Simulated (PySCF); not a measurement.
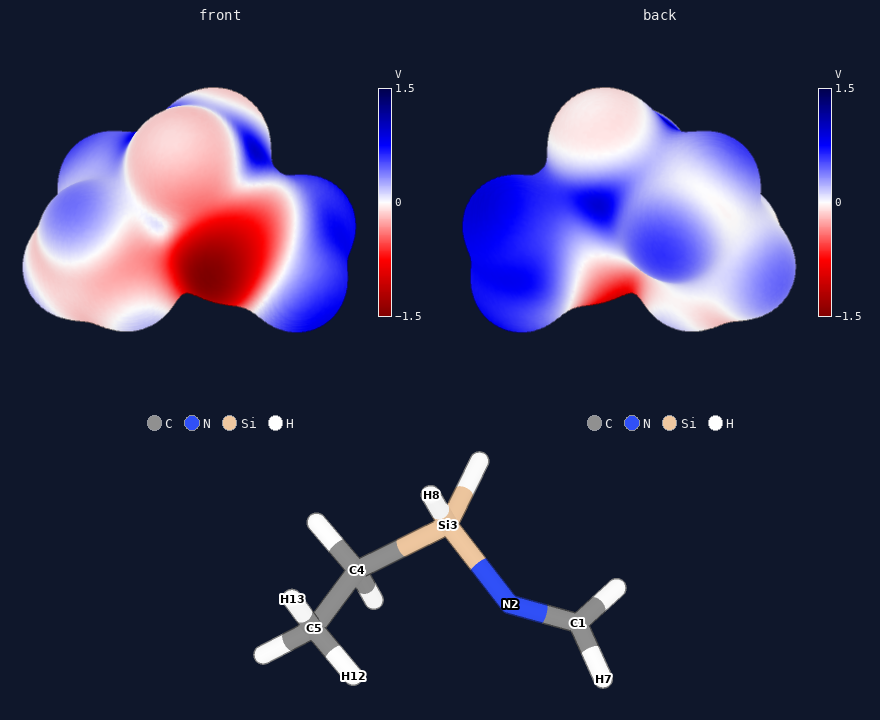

The picture shows: C₃H₉NSi (SMILES C=N[SiH2]CC). The molecular electrostatic potential painted on the density surface at 0.002 e/bohr³, seen from the front and from behind; the colour scale runs from red (negative) to blue (positive). The bare structure is drawn below in the same view.

Geometry: GFN2-xTB.

Theory: wB97X-D/def2-SVPD, SCF density, gas phase in PySCF.

Input

```
{"job": {"kind": "uv", "xc": "wB97X-D", "basis": "def2-SVPD", "nstates": 8, "ntriplets": 3}, "charge": 0, "multiplicity": 1}
C      2.526638    -0.182376    -0.723510
N      1.401797    -0.320820    -0.205113
Si     0.504815     0.522005     1.001348
C     -1.082886     1.093300     0.120621
C     -1.921102    -0.067462    -0.400453
H      3.244656     0.601934    -0.463892
H      2.850615    -0.880298    -1.493034
H      0.238096    -0.524985     1.987600
H      1.148614     1.682156     1.637589
H     -1.681375     1.682473     0.817170
H     -0.835087     1.756540    -0.710352
H     -1.339629    -0.682115    -1.082864
H     -2.254098    -0.695688     0.422688
H     -2.801732     0.294889    -0.929964
```

Run with:

```sh
OMP_NUM_THREADS=1 python probes_run.py task.json out
```

### Where is the surface potential most negative and most positive?

The most negative region (about −1.5 V, or −35 kcal/mol for a unit charge) lies over N2, the most positive (about +1.0 V, or +23 kcal/mol for a unit charge) over Si3. N2 is a likely acceptor of a hydrogen bond.

Time and hardware: the TDDFT wB97X-D/def2-SVPD run behind this (14 atoms in its input) took 49 s (wall time) on one thread of Arm Neoverse N1, with a peak memory of 0.79 GiB. The host was shared with other jobs, which can slow a run.
